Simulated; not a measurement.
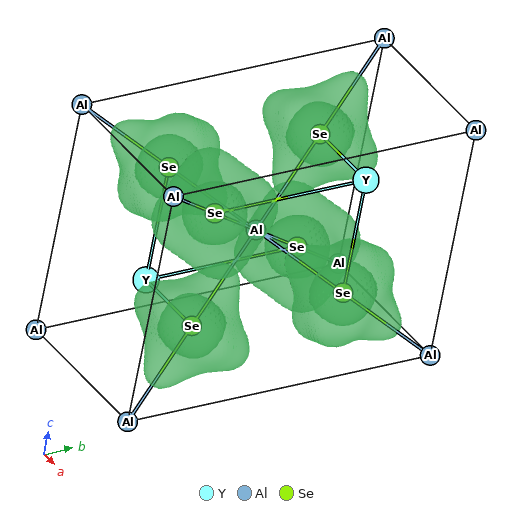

Figure 1: YAlSe3. Isosurface of the ELF at 0.75 (green), seen slightly off an axis. Only the valence region is drawn (cores and ρ < 0.01 e/Å³ removed). Sticks mark near contacts.

Space group Pm-3m (the run itself found Fm-3m); a cell that goes back to a database of computed crystals (as listed there, or changed since), not necessarily the ambient phase; started from the CsInF3-225 prototype, which need not be the ambient phase.

These are results of DFT, r2SCAN+rVV10, plane waves, PAW, not measurements.

In a PAW calculation such maps are meaningful between the atoms, not at the nuclei.

What do the ELF domains correspond to?

Answer. The ELF exceeds this value in six regions on Se in which the atom's valence shell and bonds are merged, counted in one cell of 10 atoms. Any copies at cell faces, edges or corners count once. Along the contacts the grid gives the following. Al–Se (2.43 Å): the ELF peaks at about 0.85 between the atoms. Y–Se (3.43 Å): the ELF is about 0.35 at the midpoint and 0.05 at its lowest between the atoms (an ionic contact with no shared pair).

The r2SCAN+rVV10 relaxation behind this (10 atoms in its input) took 36 s of wall time on 4 threads of Arm Neoverse V1, with a peak memory of 1.7 GiB. The command was `dft run input.yaml --threads 4 --pin off --max-ram 4608MiB --backend cpu --events-out ev --progress --plain --runs-dir out`. The host was shared, so the time is rough. The program was a development build.
